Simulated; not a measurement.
Run report: C2H5BBrFO, molecular dynamics (part 1 of 5)

C2H5BBrFO, computed with RKS LDA/def2-SVP.

It belongs to a series of runs on one base structure; here: dynamics from the highest image of the converged band.

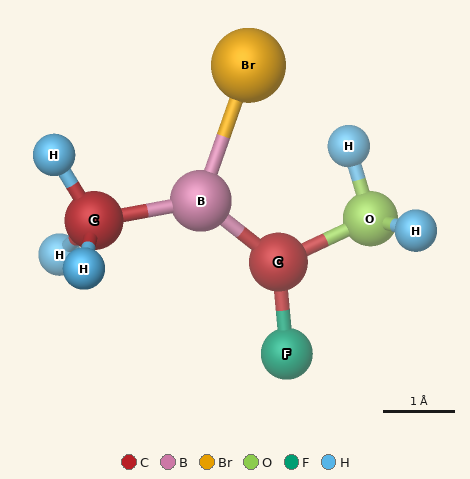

Figure 1. The starting structure (ball-and-stick view, seen at a tilt). Bond lengths as drawn: B–Br 2.04 Å, B–C 1.44 to 1.56 Å, C–F 1.32 Å, C–H 1.11 Å, C–O 1.47 Å and H–O 0.99 to 1.08 Å.

Input
```yaml
crystal:
  periodic: [false, false, false]
  atoms:
    - { symbol: C, position_ang: [-1.726654, 0.130147, 0.615979] }
    - { symbol: B, position_ang: [-0.198738, 0.003902, 0.313724] }
    - { symbol: Br, position_ang: [1.093051, -0.319714, 1.85462] }
    - { symbol: C, position_ang: [0.558085, 0.106895, -0.907878] }
    - { symbol: O, position_ang: [2.025028, 0.03192, -0.822119] }
    - { symbol: F, position_ang: [0.24813, 0.36419, -2.167223] }
    - { symbol: H, position_ang: [-1.953012, 0.001277, 1.694752] }
    - { symbol: H, position_ang: [-2.120441, 1.126017, 0.315765] }
    - { symbol: H, position_ang: [-2.319008, -0.631912, 0.063911] }
    - { symbol: H, position_ang: [2.099986, -0.044692, 0.249721] }
    - { symbol: H, position_ang: [2.358875, -0.825029, -1.190853] }
basis:
  gaussian: { orbitals: def2-SVP }
hamiltonian:
  xc: lda
md:
  timestep: 0.5
  n_steps: 200
  ensemble: nve
  temperature: 100.0
  initial_velocities: maxwell_boltzmann
  seed: 4131
```

Launch command:
```bash
dft run input.yaml --threads 2 --pin off --max-ram 3072MiB --backend cpu --events-out ev --progress --plain --runs-dir out
```

Output
```
Engine: dft, aarch64-unknown-linux-gnu
Functional definition: SPW92
  exchange = slater_x
  correlation = pw_c
1396 factors; their error is unknown
mean field evaluation 1: about -77458.8410 eV, gradient 6.9e1 eV
mean field evaluation 2: about -77431.0982 eV, gradient 1.1e2 eV
mean field evaluation 4: about -77470.1067 eV, gradient 1.3e1 eV
mean field evaluation 8: about -77470.4694 eV, gradient 1.4e-1 eV
mean field evaluation 16: about -77470.3709 eV, gradient 2.0e-3 eV
mean field -77470.37088130 eV, -2846.9836185845 hartree, gradient 1.2e-5 eV, S^2 0.000000; 0 other end points of the search recorded, 0 dependent functions left out
the calculation of the forces begins
reference -77470.37091178 eV, -2846.9836197047 hartree; 37, 37 occupied and 90, 90 virtual orbitals, 1396 factors
md step     0: t =     0.00 fs  T =   100.0 K  F+E_penalty+E_count = -77470.37088130 eV  E_kin = 0.116334 eV  conserved = -77470.25454730 eV  (30 SCF iters)
these checks for a lower state are left out or cut short: starts, cluster_reference, orbital_swaps, neighbouring_geometries, increment
1396 factors; their error is unknown
mean field -77470.36830056 eV, -2846.9835237441 hartree, gradient 1.6e-5 eV, S^2 0.000000; 0 other end points of the search recorded, 0 dependent functions left out
the calculation of the forces begins
reference -77470.36833106 eV, -2846.9835248648 hartree; 37, 37 occupied and 90, 90 virtual orbitals, 1396 factors
md step     1: t =     0.50 fs  T =    97.8 K  F+E_penalty+E_count = -77470.36830056 eV  E_kin = 0.113815 eV  conserved = -77470.25448554 eV  (31 SCF iters)
[... from here on the SCF iterations and repeated set-up lines of each step are left out, up to the last step ...]
md step     2: t =     1.00 fs  T =    92.0 K  F+E_penalty+E_count = -77470.36138572 eV  E_kin = 0.107028 eV  conserved = -77470.25435774 eV  (32 SCF iters)
md step     3: t =     1.50 fs  T =    84.1 K  F+E_penalty+E_count = -77470.35209249 eV  E_kin = 0.097887 eV  conserved = -77470.25420584 eV  (32 SCF iters)
md step     4: t =     2.00 fs  T =    76.3 K  F+E_penalty+E_count = -77470.34278421 eV  E_kin = 0.088713 eV  conserved = -77470.25407093 eV  (32 SCF iters)
md step     5: t =     2.50 fs  T =    70.1 K  F+E_penalty+E_count = -77470.33557710 eV  E_kin = 0.081592 eV  conserved = -77470.25398471 eV  (32 SCF iters)
md step     6: t =     3.00 fs  T =    66.9 K  F+E_penalty+E_count = -77470.33183393 eV  E_kin = 0.077870 eV  conserved = -77470.25396403 eV  (31 SCF iters)
md step     7: t =     3.50 fs  T =    66.9 K  F+E_penalty+E_count = -77470.33188489 eV  E_kin = 0.077874 eV  conserved = -77470.25401091 eV  (31 SCF iters)
md step     8: t =     4.00 fs  T =    69.5 K  F+E_penalty+E_count = -77470.33499407 eV  E_kin = 0.080882 eV  conserved = -77470.25411243 eV  (32 SCF iters)
md step     9: t =     4.50 fs  T =    73.3 K  F+E_penalty+E_count = -77470.33956560 eV  E_kin = 0.085322 eV  conserved = -77470.25424345 eV  (32 SCF iters)
md step    10: t =     5.00 fs  T =    76.7 K  F+E_penalty+E_count = -77470.34355411 eV  E_kin = 0.089185 eV  conserved = -77470.25436929 eV  (32 SCF iters)
md step    11: t =     5.50 fs  T =    77.9 K  F+E_penalty+E_count = -77470.34502071 eV  E_kin = 0.090569 eV  conserved = -77470.25445182 eV  (32 SCF iters)
md step    12: t =     6.00 fs  T =    75.9 K  F+E_penalty+E_count = -77470.34273042 eV  E_kin = 0.088270 eV  conserved = -77470.25446049 eV  (32 SCF iters)
md step    13: t =     6.50 fs  T =    70.7 K  F+E_penalty+E_count = -77470.33662908 eV  E_kin = 0.082247 eV  conserved = -77470.25438240 eV  (31 SCF iters)
md step    14: t =     7.00 fs  T =    63.4 K  F+E_penalty+E_count = -77470.32801576 eV  E_kin = 0.073781 eV  conserved = -77470.25423490 eV  (32 SCF iters)
md step    15: t =     7.50 fs  T =    56.0 K  F+E_penalty+E_count = -77470.31924681 eV  E_kin = 0.065180 eV  conserved = -77470.25406666 eV  (32 SCF iters)
md step    16: t =     8.00 fs  T =    50.7 K  F+E_penalty+E_count = -77470.31296648 eV  E_kin = 0.059023 eV  conserved = -77470.25394309 eV  (32 SCF iters)
md step    17: t =     8.50 fs  T =    49.2 K  F+E_penalty+E_count = -77470.31109899 eV  E_kin = 0.057182 eV  conserved = -77470.25391740 eV  (32 SCF iters)
md step    18: t =     9.00 fs  T =    51.6 K  F+E_penalty+E_count = -77470.31404001 eV  E_kin = 0.060037 eV  conserved = -77470.25400254 eV  (32 SCF iters)
md step    19: t =     9.50 fs  T =    57.0 K  F+E_penalty+E_count = -77470.32046350 eV  E_kin = 0.066300 eV  conserved = -77470.25416314 eV  (32 SCF iters)
md step    20: t =    10.00 fs  T =    63.2 K  F+E_penalty+E_count = -77470.32785997 eV  E_kin = 0.073526 eV  conserved = -77470.25433420 eV  (32 SCF iters)
md step    21: t =    10.50 fs  T =    68.0 K  F+E_penalty+E_count = -77470.33352898 eV  E_kin = 0.079075 eV  conserved = -77470.25445353 eV  (32 SCF iters)
md step    22: t =    11.00 fs  T =    69.7 K  F+E_penalty+E_count = -77470.33554127 eV  E_kin = 0.081054 eV  conserved = -77470.25448750 eV  (32 SCF iters)
md step    23: t =    11.50 fs  T =    67.8 K  F+E_penalty+E_count = -77470.33327940 eV  E_kin = 0.078842 eV  conserved = -77470.25443767 eV  (32 SCF iters)
md step    24: t =    12.00 fs  T =    62.8 K  F+E_penalty+E_count = -77470.32744036 eV  E_kin = 0.073109 eV  conserved = -77470.25433140 eV  (32 SCF iters)
md step    25: t =    12.50 fs  T =    56.2 K  F+E_penalty+E_count = -77470.31962956 eV  E_kin = 0.065423 eV  conserved = -77470.25420616 eV  (32 SCF iters)
md step    26: t =    13.00 fs  T =    49.6 K  F+E_penalty+E_count = -77470.31178117 eV  E_kin = 0.057685 eV  conserved = -77470.25409647 eV  (32 SCF iters)
md step    27: t =    13.50 fs  T =    44.3 K  F+E_penalty+E_count = -77470.30561301 eV  E_kin = 0.051587 eV  conserved = -77470.25402584 eV  (32 SCF iters)
md step    28: t =    14.00 fs  T =    41.5 K  F+E_penalty+E_count = -77470.30224197 eV  E_kin = 0.048237 eV  conserved = -77470.25400527 eV  (32 SCF iters)
md step    29: t =    14.50 fs  T =    41.2 K  F+E_penalty+E_count = -77470.30199719 eV  E_kin = 0.047962 eV  conserved = -77470.25403507 eV  (32 SCF iters)
md step    30: t =    15.00 fs  T =    43.2 K  F+E_penalty+E_count = -77470.30441210 eV  E_kin = 0.050305 eV  conserved = -77470.25410662 eV  (32 SCF iters)
md step    31: t =    15.50 fs  T =    46.6 K  F+E_penalty+E_count = -77470.30836091 eV  E_kin = 0.054156 eV  conserved = -77470.25420483 eV  (32 SCF iters)
md step    32: t =    16.00 fs  T =    49.9 K  F+E_penalty+E_count = -77470.31230720 eV  E_kin = 0.057999 eV  conserved = -77470.25430853 eV  (31 SCF iters)
md step    33: t =    16.50 fs  T =    51.8 K  F+E_penalty+E_count = -77470.31465056 eV  E_kin = 0.060259 eV  conserved = -77470.25439123 eV  (32 SCF iters)
md step    34: t =    17.00 fs  T =    51.3 K  F+E_penalty+E_count = -77470.31415059 eV  E_kin = 0.059726 eV  conserved = -77470.25442490 eV  (32 SCF iters)
md step    35: t =    17.50 fs  T =    48.1 K  F+E_penalty+E_count = -77470.31036105 eV  E_kin = 0.055972 eV  conserved = -77470.25438903 eV  (32 SCF iters)
md step    36: t =    18.00 fs  T =    42.7 K  F+E_penalty+E_count = -77470.30392989 eV  E_kin = 0.049647 eV  conserved = -77470.25428312 eV  (32 SCF iters)
md step    37: t =    18.50 fs  T =    36.5 K  F+E_penalty+E_count = -77470.29657556 eV  E_kin = 0.042439 eV  conserved = -77470.25413665 eV  (32 SCF iters)
md step    38: t =    19.00 fs  T =    31.5 K  F+E_penalty+E_count = -77470.29061265 eV  E_kin = 0.036609 eV  conserved = -77470.25400359 eV  (32 SCF iters)
md step    39: t =    19.50 fs  T =    29.4 K  F+E_penalty+E_count = -77470.28811680 eV  E_kin = 0.034177 eV  conserved = -77470.25394022 eV  (31 SCF iters)
md step    40: t =    20.00 fs  T =    31.0 K  F+E_penalty+E_count = -77470.29006917 eV  E_kin = 0.036093 eV  conserved = -77470.25397572 eV  (25 SCF iters)
md step    41: t =    20.50 fs  T =    35.9 K  F+E_penalty+E_count = -77470.29591622 eV  E_kin = 0.041821 eV  conserved = -77470.25409554 eV  (32 SCF iters)
md step    42: t =    21.00 fs  T =    42.6 K  F+E_penalty+E_count = -77470.30378891 eV  E_kin = 0.049539 eV  conserved = -77470.25424964 eV  (32 SCF iters)
md step    43: t =    21.50 fs  T =    48.9 K  F+E_penalty+E_count = -77470.31126048 eV  E_kin = 0.056881 eV  conserved = -77470.25437990 eV  (33 SCF iters)
md step    44: t =    22.00 fs  T =    53.1 K  F+E_penalty+E_count = -77470.31624378 eV  E_kin = 0.061798 eV  conserved = -77470.25444589 eV  (32 SCF iters)
md step    45: t =    22.50 fs  T =    54.3 K  F+E_penalty+E_count = -77470.31763017 eV  E_kin = 0.063193 eV  conserved = -77470.25443696 eV  (32 SCF iters)
md step    46: t =    23.00 fs  T =    52.5 K  F+E_penalty+E_count = -77470.31548004 eV  E_kin = 0.061112 eV  conserved = -77470.25436757 eV  (32 SCF iters)
md step    47: t =    23.50 fs  T =    48.6 K  F+E_penalty+E_count = -77470.31081849 eV  E_kin = 0.056553 eV  conserved = -77470.25426549 eV  (32 SCF iters)
md step    48: t =    24.00 fs  T =    43.9 K  F+E_penalty+E_count = -77470.30521435 eV  E_kin = 0.051055 eV  conserved = -77470.25415980 eV  (32 SCF iters)
md step    49: t =    24.50 fs  T =    39.8 K  F+E_penalty+E_count = -77470.30032070 eV  E_kin = 0.046246 eV  conserved = -77470.25407462 eV  (32 SCF iters)
md step    50: t =    25.00 fs  T =    37.4 K  F+E_penalty+E_count = -77470.29748213 eV  E_kin = 0.043455 eV  conserved = -77470.25402725 eV  (32 SCF iters)
md step    51: t =    25.50 fs  T =    37.3 K  F+E_penalty+E_count = -77470.29744755 eV  E_kin = 0.043419 eV  conserved = -77470.25402827 eV  (32 SCF iters)
md step    52: t =    26.00 fs  T =    39.6 K  F+E_penalty+E_count = -77470.30019878 eV  E_kin = 0.046119 eV  conserved = -77470.25408012 eV  (32 SCF iters)
md step    53: t =    26.50 fs  T =    43.6 K  F+E_penalty+E_count = -77470.30491645 eV  E_kin = 0.050742 eV  conserved = -77470.25417455 eV  (32 SCF iters)
md step    54: t =    27.00 fs  T =    48.0 K  F+E_penalty+E_count = -77470.31012084 eV  E_kin = 0.055830 eV  conserved = -77470.25429094 eV  (31 SCF iters)
md step    55: t =    27.50 fs  T =    51.2 K  F+E_penalty+E_count = -77470.31401270 eV  E_kin = 0.059616 eV  conserved = -77470.25439648 eV  (31 SCF iters)
md step    56: t =    28.00 fs  T =    52.0 K  F+E_penalty+E_count = -77470.31499004 eV  E_kin = 0.060536 eV  conserved = -77470.25445442 eV  (32 SCF iters)
md step    57: t =    28.50 fs  T =    49.7 K  F+E_penalty+E_count = -77470.31222000 eV  E_kin = 0.057784 eV  conserved = -77470.25443624 eV  (31 SCF iters)
md step    58: t =    29.00 fs  T =    44.5 K  F+E_penalty+E_count = -77470.30606582 eV  E_kin = 0.051729 eV  conserved = -77470.25433695 eV  (32 SCF iters)
md step    59: t =    29.50 fs  T =    37.8 K  F+E_penalty+E_count = -77470.29814036 eV  E_kin = 0.043956 eV  conserved = -77470.25418457 eV  (31 SCF iters)
md step    60: t =    30.00 fs  T =    31.6 K  F+E_penalty+E_count = -77470.29085397 eV  E_kin = 0.036819 eV  conserved = -77470.25403466 eV  (32 SCF iters)
md step    61: t =    30.50 fs  T =    28.0 K  F+E_penalty+E_count = -77470.28654966 eV  E_kin = 0.032601 eV  conserved = -77470.25394848 eV  (31 SCF iters)
md step    62: t =    31.00 fs  T =    28.0 K  F+E_penalty+E_count = -77470.28657061 eV  E_kin = 0.032609 eV  conserved = -77470.25396186 eV  (24 SCF iters)
md step    63: t =    31.50 fs  T =    31.5 K  F+E_penalty+E_count = -77470.29071426 eV  E_kin = 0.036648 eV  conserved = -77470.25406658 eV  (32 SCF iters)
md step    64: t =    32.00 fs  T =    37.1 K  F+E_penalty+E_count = -77470.29735243 eV  E_kin = 0.043136 eV  conserved = -77470.25421652 eV  (32 SCF iters)
md step    65: t =    32.50 fs  T =    42.8 K  F+E_penalty+E_count = -77470.30413458 eV  E_kin = 0.049783 eV  conserved = -77470.25435179 eV  (32 SCF iters)
md step    66: t =    33.00 fs  T =    46.8 K  F+E_penalty+E_count = -77470.30890292 eV  E_kin = 0.054475 eV  conserved = -77470.25442823 eV  (33 SCF iters)
md step    67: t =    33.50 fs  T =    48.1 K  F+E_penalty+E_count = -77470.31039601 eV  E_kin = 0.055967 eV  conserved = -77470.25442929 eV  (32 SCF iters)
md step    68: t =    34.00 fs  T =    46.6 K  F+E_penalty+E_count = -77470.30852246 eV  E_kin = 0.054156 eV  conserved = -77470.25436618 eV  (32 SCF iters)
md step    69: t =    34.50 fs  T =    42.9 K  F+E_penalty+E_count = -77470.30421087 eV  E_kin = 0.049945 eV  conserved = -77470.25426592 eV  (32 SCF iters)
md step    70: t =    35.00 fs  T =    38.5 K  F+E_penalty+E_count = -77470.29899849 eV  E_kin = 0.044839 eV  conserved = -77470.25415983 eV  (32 SCF iters)
md step    71: t =    35.50 fs  T =    34.8 K  F+E_penalty+E_count = -77470.29453796 eV  E_kin = 0.040463 eV  conserved = -77470.25407546 eV  (32 SCF iters)
md step    72: t =    36.00 fs  T =    32.8 K  F+E_penalty+E_count = -77470.29215490 eV  E_kin = 0.038123 eV  conserved = -77470.25403198 eV  (32 SCF iters)
md step    73: t =    36.50 fs  T =    33.1 K  F+E_penalty+E_count = -77470.29253376 eV  E_kin = 0.038495 eV  conserved = -77470.25403853 eV  (32 SCF iters)
md step    74: t =    37.00 fs  T =    35.7 K  F+E_penalty+E_count = -77470.29556841 eV  E_kin = 0.041475 eV  conserved = -77470.25409331 eV  (32 SCF iters)
md step    75: t =    37.50 fs  T =    39.7 K  F+E_penalty+E_count = -77470.30039237 eV  E_kin = 0.046209 eV  conserved = -77470.25418369 eV  (32 SCF iters)
md step    76: t =    38.00 fs  T =    44.1 K  F+E_penalty+E_count = -77470.30558398 eV  E_kin = 0.051296 eV  conserved = -77470.25428796 eV  (32 SCF iters)
md step    77: t =    38.50 fs  T =    47.4 K  F+E_penalty+E_count = -77470.30951918 eV  E_kin = 0.055141 eV  conserved = -77470.25437813 eV  (32 SCF iters)
md step    78: t =    39.00 fs  T =    48.5 K  F+E_penalty+E_count = -77470.31081887 eV  E_kin = 0.056393 eV  conserved = -77470.25442547 eV  (32 SCF iters)
md step    79: t =    39.50 fs  T =    46.8 K  F+E_penalty+E_count = -77470.30879744 eV  E_kin = 0.054388 eV  conserved = -77470.25440905 eV  (30 SCF iters)
md step    80: t =    40.00 fs  T =    42.5 K  F+E_penalty+E_count = -77470.30377601 eV  E_kin = 0.049450 eV  conserved = -77470.25432592 eV  (32 SCF iters)
md step    81: t =    40.50 fs  T =    36.9 K  F+E_penalty+E_count = -77470.29710570 eV  E_kin = 0.042907 eV  conserved = -77470.25419914 eV  (32 SCF iters)
md step    82: t =    41.00 fs  T =    31.6 K  F+E_penalty+E_count = -77470.29079869 eV  E_kin = 0.036726 eV  conserved = -77470.25407300 eV  (32 SCF iters)
md step    83: t =    41.50 fs  T =    28.2 K  F+E_penalty+E_count = -77470.28683266 eV  E_kin = 0.032835 eV  conserved = -77470.25399754 eV  (32 SCF iters)
md step    84: t =    42.00 fs  T =    27.8 K  F+E_penalty+E_count = -77470.28638642 eV  E_kin = 0.032383 eV  conserved = -77470.25400346 eV  (32 SCF iters)
md step    85: t =    42.50 fs  T =    30.3 K  F+E_penalty+E_count = -77470.28937567 eV  E_kin = 0.035290 eV  conserved = -77470.25408561 eV  (31 SCF iters)
md step    86: t =    43.00 fs  T =    34.7 K  F+E_penalty+E_count = -77470.29453456 eV  E_kin = 0.040329 eV  conserved = -77470.25420507 eV  (31 SCF iters)
md step    87: t =    43.50 fs  T =    39.3 K  F+E_penalty+E_count = -77470.30000054 eV  E_kin = 0.045689 eV  conserved = -77470.25431163 eV  (31 SCF iters)
md step    88: t =    44.00 fs  T =    42.7 K  F+E_penalty+E_count = -77470.30408331 eV  E_kin = 0.049715 eV  conserved = -77470.25436795 eV  (32 SCF iters)
md step    89: t =    44.50 fs  T =    44.3 K  F+E_penalty+E_count = -77470.30584785 eV  E_kin = 0.051485 eV  conserved = -77470.25436324 eV  (32 SCF iters)
md step    90: t =    45.00 fs  T =    43.8 K  F+E_penalty+E_count = -77470.30529934 eV  E_kin = 0.050988 eV  conserved = -77470.25431141 eV  (31 SCF iters)
md step    91: t =    45.50 fs  T =    42.1 K  F+E_penalty+E_count = -77470.30319120 eV  E_kin = 0.048953 eV  conserved = -77470.25423790 eV  (32 SCF iters)
md step    92: t =    46.00 fs  T =    39.9 K  F+E_penalty+E_count = -77470.30063763 eV  E_kin = 0.046470 eV  conserved = -77470.25416779 eV  (32 SCF iters)
md step    93: t =    46.50 fs  T =    38.3 K  F+E_penalty+E_count = -77470.29872322 eV  E_kin = 0.044606 eV  conserved = -77470.25411769 eV  (32 SCF iters)
md step    94: t =    47.00 fs  T =    37.9 K  F+E_penalty+E_count = -77470.29823218 eV  E_kin = 0.044137 eV  conserved = -77470.25409509 eV  (32 SCF iters)
md step    95: t =    47.50 fs  T =    39.0 K  F+E_penalty+E_count = -77470.29951836 eV  E_kin = 0.045417 eV  conserved = -77470.25410102 eV  (32 SCF iters)
md step    96: t =    48.00 fs  T =    41.6 K  F+E_penalty+E_count = -77470.30248075 eV  E_kin = 0.048347 eV  conserved = -77470.25413349 eV  (31 SCF iters)
md step    97: t =    48.50 fs  T =    45.1 K  F+E_penalty+E_count = -77470.30659927 eV  E_kin = 0.052412 eV  conserved = -77470.25418741 eV  (31 SCF iters)
md step    98: t =    49.00 fs  T =    48.8 K  F+E_penalty+E_count = -77470.31102018 eV  E_kin = 0.056766 eV  conserved = -77470.25425413 eV  (30 SCF iters)
md step    99: t =    49.50 fs  T =    51.9 K  F+E_penalty+E_count = -77470.31470401 eV  E_kin = 0.060385 eV  conserved = -77470.25431943 eV  (32 SCF iters)
md step   100: t =    50.00 fs  T =    53.5 K  F+E_penalty+E_count = -77470.31665617 eV  E_kin = 0.062291 eV  conserved = -77470.25436467 eV  (32 SCF iters)
md step   101: t =    50.50 fs  T =    53.2 K  F+E_penalty+E_count = -77470.31621962 eV  E_kin = 0.061848 eV  conserved = -77470.25437152 eV  (32 SCF iters)
md step   102: t =    51.00 fs  T =    50.7 K  F+E_penalty+E_count = -77470.31334812 eV  E_kin = 0.059017 eV  conserved = -77470.25433121 eV  (31 SCF iters)
md step   103: t =    51.50 fs  T =    46.8 K  F+E_penalty+E_count = -77470.30872434 eV  E_kin = 0.054472 eV  conserved = -77470.25425277 eV  (32 SCF iters)
md step   104: t =    52.00 fs  T =    42.5 K  F+E_penalty+E_count = -77470.30360550 eV  E_kin = 0.049442 eV  conserved = -77470.25416391 eV  (32 SCF iters)
md step   105: t =    52.50 fs  T =    38.9 K  F+E_penalty+E_count = -77470.29939173 eV  E_kin = 0.045291 eV  conserved = -77470.25410047 eV  (32 SCF iters)
md step   106: t =    53.00 fs  T =    37.0 K  F+E_penalty+E_count = -77470.29708305 eV  E_kin = 0.042996 eV  conserved = -77470.25408719 eV  (32 SCF iters)
md step   107: t =    53.50 fs  T =    36.8 K  F+E_penalty+E_count = -77470.29690225 eV  E_kin = 0.042778 eV  conserved = -77470.25412458 eV  (32 SCF iters)
md step   108: t =    54.00 fs  T =    37.9 K  F+E_penalty+E_count = -77470.29828781 eV  E_kin = 0.044099 eV  conserved = -77470.25418899 eV  (31 SCF iters)
md step   109: t =    54.50 fs  T =    39.5 K  F+E_penalty+E_count = -77470.30024437 eV  E_kin = 0.045996 eV  conserved = -77470.25424879 eV  (32 SCF iters)
md step   110: t =    55.00 fs  T =    40.9 K  F+E_penalty+E_count = -77470.30181999 eV  E_kin = 0.047538 eV  conserved = -77470.25428246 eV  (32 SCF iters)
md step   111: t =    55.50 fs  T =    41.4 K  F+E_penalty+E_count = -77470.30244316 eV  E_kin = 0.048157 eV  conserved = -77470.25428621 eV  (32 SCF iters)
md step   112: t =    56.00 fs  T =    41.0 K  F+E_penalty+E_count = -77470.30199825 eV  E_kin = 0.047730 eV  conserved = -77470.25426874 eV  (32 SCF iters)
```

Run time: the LDA/def2-SVP dynamics run behind this (11 atoms in its input) took 5 min of wall time on 2 threads of Arm Neoverse V2, with a peak memory of 0.18 GiB. The host was shared, so the time is rough. The program was a development build.
